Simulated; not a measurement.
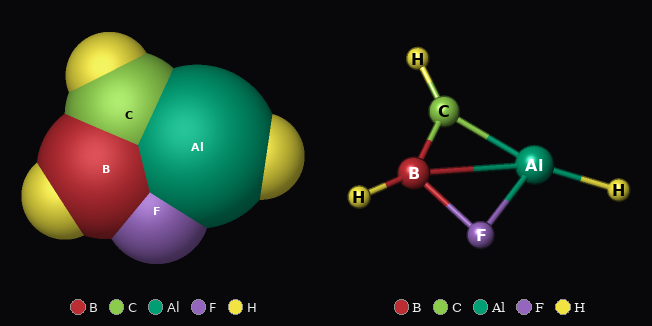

Both panels show the same species.

The computed structure is the end point of a PBE-D4/def2-SVP optimisation. No frequency run is at hand to confirm it as a minimum.

Description:

The molecule is CH3AlBF. This geometry has Cs symmetry. All atoms lie on one plane.

Cost: the calculation behind this (7 atoms in its input) needed 13 s (wall time) on 2 threads of Arm Neoverse V2. The host was shared with other jobs. The program was a development build.
